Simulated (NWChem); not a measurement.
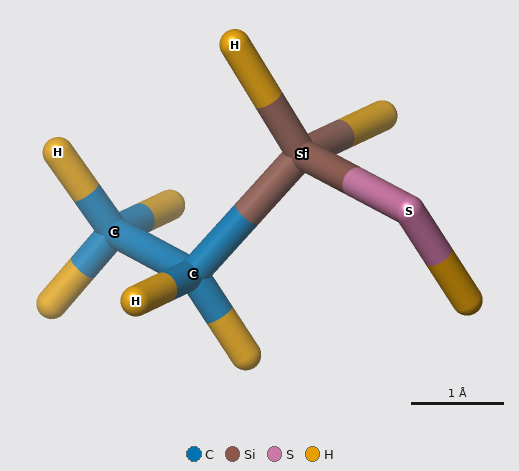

Fig. 1: The structure (stick view, seen at a tilt). Bond lengths as drawn: C–C 1.53 Å, C–H 1.09 to 1.10 Å, C–Si 1.87 Å, H–S 1.34 Å, H–Si 1.49 Å and S–Si 2.14 Å.

# Energy and gradient calculation of C₂H₈SSi

- system: C₂H₈SSi
- method: B3LYP/6-31G*, RKS (NWChem 7.3.0)

The geometry comes from this level: PBE0-D4/def2-TZVP.

### Input
```python
from ase import Atoms
from ase.calculators.nwchem import NWChem

molecule = Atoms(['C', 'C', 'Si', 'S', 'H', 'H', 'H', 'H', 'H', 'H', 'H', 'H'], positions=[
    [-0.166600, 1.719000, 0.009600],
    [-0.592400, 0.276300, 0.270400],
    [0.772400, -0.956000, -0.077700],
    [0.199000, -2.979000, 0.333500],
    [0.674700, 2.008400, 0.644700],
    [0.143200, 1.864800, -1.028600],
    [-0.982400, 2.418200, 0.208900],
    [-0.911100, 0.143700, 1.309200],
    [-1.456800, 0.012500, -0.349000],
    [1.216000, -0.820200, -1.492400],
    [1.937600, -0.725800, 0.816000],
    [-0.756500, -3.017100, -0.610700],
])

calc = NWChem(
    label='c2h8ssi',
    theory='dft',
    memory='2200 mb',
    basis='6-31G*',
    basispar='spherical bse',
    dft={'xc': 'b3lyp', 'mult': '1', 'grid': 'xfine', 'convergence': 'energy 1e-08', 'iterations': '100', 'mulliken': None},
)
molecule.calc = calc

forces = molecule.get_forces()
e = molecule.get_potential_energy()
print(f"E = {e:.6f} eV")
print("forces (eV/A):")
for s, f in zip(molecule.symbols, forces):
    print(f"{s:2s} {f[0]:10.5f} {f[1]:10.5f} {f[2]:10.5f}")
print("dipole (e A):", molecule.get_dipole_moment().round(4))
```

### File c2h8ssi.nwi
```
title "c2h8ssi"

permanent_dir c2h8ssi

scratch_dir c2h8ssi

start c2h8ssi

geometry units angstrom nocenter noautosym noautoz
  C  -1.6660000000000000e-01 1.7190000000000001e+00 9.5999999999999992e-03
  C  -5.9240000000000004e-01 2.7629999999999999e-01 2.7039999999999997e-01
  Si 7.7239999999999998e-01 -9.5599999999999996e-01 -7.7700000000000005e-02
  S  1.9900000000000001e-01 -2.9790000000000001e+00 3.3350000000000002e-01
  H  6.7469999999999997e-01 2.0084000000000000e+00 6.4470000000000005e-01
  H  1.4319999999999999e-01 1.8648000000000000e+00 -1.0286000000000000e+00
  H  -9.8240000000000005e-01 2.4182000000000001e+00 2.0890000000000000e-01
  H  -9.1110000000000002e-01 1.4369999999999999e-01 1.3091999999999999e+00
  H  -1.4568000000000001e+00 1.2500000000000001e-02 -3.4899999999999998e-01
  H  1.2160000000000000e+00 -8.2020000000000004e-01 -1.4923999999999999e+00
  H  1.9376000000000000e+00 -7.2580000000000000e-01 8.1599999999999995e-01
  H  -7.5649999999999995e-01 -3.0171000000000001e+00 -6.1070000000000002e-01
end

memory 2200 mb

basis spherical bse noprint
   * library 6-31G*
end

dft
  xc b3lyp
  mult 1
  grid xfine
  convergence energy 1e-08
  iterations 100
  mulliken
end

task dft gradient
```

Command:
```bash
export ASE_NWCHEM_COMMAND="nwchem PREFIX.nwi > PREFIX.nwo"
python run.py
```

### Log
```
E = -20918.398448 eV
forces (eV/A):
C     0.04818    0.20451   -0.03348
C    -0.17458   -0.12583    0.05970
Si    0.39050    0.13200   -0.05111
S     0.03116   -0.32766    0.16100
H     0.08330    0.04808    0.06942
H     0.02463    0.03389   -0.11112
H    -0.08932    0.09117    0.02083
H    -0.05497    0.01908    0.09467
H    -0.11483    0.01661   -0.04654
H     0.01527    0.00046   -0.02885
H     0.01779    0.00432   -0.00391
H    -0.17710   -0.09657   -0.13066
dipole (e A): [-0.2177  0.3606 -0.1442]
```

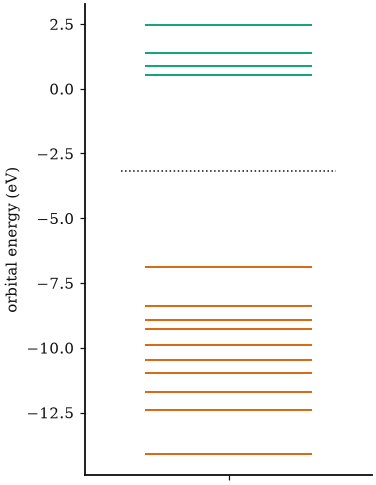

Fig. 2: Orbital energies near the frontier; the dotted line parts filled from empty levels, and levels within 0.02 eV of each other stand side by side. Highest filled −6.90 eV, lowest empty 0.52 eV, 7.42 eV apart.

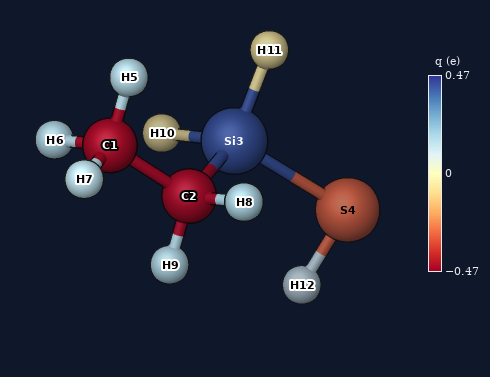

Fig. 3: Mulliken charges, as the colour of each atom (ball-and-stick view, seen at a tilt; atoms are numbered from 1 in the order of the input). By element: C −0.45, Si +0.42, S −0.29 and H −0.07 to +0.17 e.

### Results in brief

| quantity | value |
| --- | --- |
| outcome | converged |
| total energy | −768.736970 hartree |
| basis functions | 80 |
| largest force | 0.415 eV/Å |
| HOMO | −6.90 eV |
| LUMO | 0.52 eV |
| dipole moment | 2.14 D |
| hardware | 1 thread of Intel Xeon (Granite Rapids), 16 GiB of memory available, shared host |
| wall time | 36 s |
| peak memory | 0.15 GiB |
